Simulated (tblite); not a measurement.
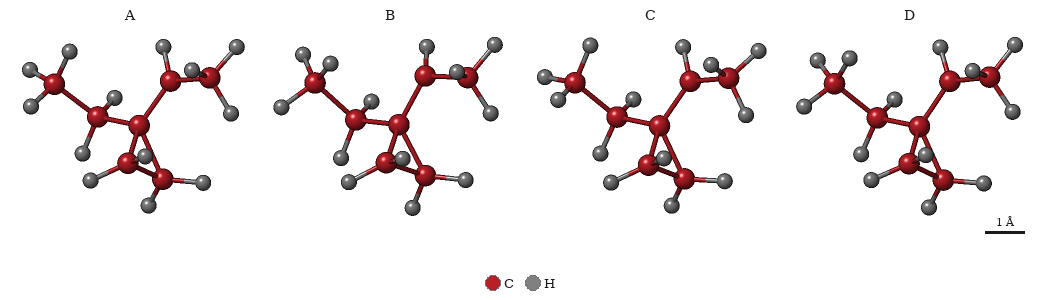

4 geometries from one relaxation of C$_{7}$H$_{13}$ (multiplicity 2), in shuffled order. The picture is a ball-and-stick view, seen at a tilt.

The calculation used GFN2-xTB geometry optimisation, gas phase in tblite 0.8.0. 

Question: Order the frames from highest to lowest energy.

Answer: B, D, A, C. They are steps 0, 31, 42, 95, at +56.7 kJ/mol, +6.78 kJ/mol, +2.87 kJ/mol relative to the last. The largest moves after the best rigid fit, 0.81 Å, are those of H atoms. By element the largest moves are H 0.81 Å, C 0.19 Å. Among the contacts that change: C–H 1.135 → 1.089 Å, C–H 1.119 → 1.079 Å, C–C 1.482 → 1.446 Å, C–C 1.501 → 1.531 Å. Bond angles that change, for instance: C–C–C 117.4° → 124.6°, C–C–H 112.2° → 118.6°, C–C–H 105.1° → 110.4°. Groups turn about C–C by about 50°. Over 95 geometry steps the energy falls by 56.7 kJ/mol.

Run time: the GFN2-xTB geometry optimisation behind this (20 atoms in its input) took 0.59 s of wall time on one thread of Arm Neoverse V1, with a peak memory of 0.18 GiB. The host was shared with other jobs, which can slow a run.
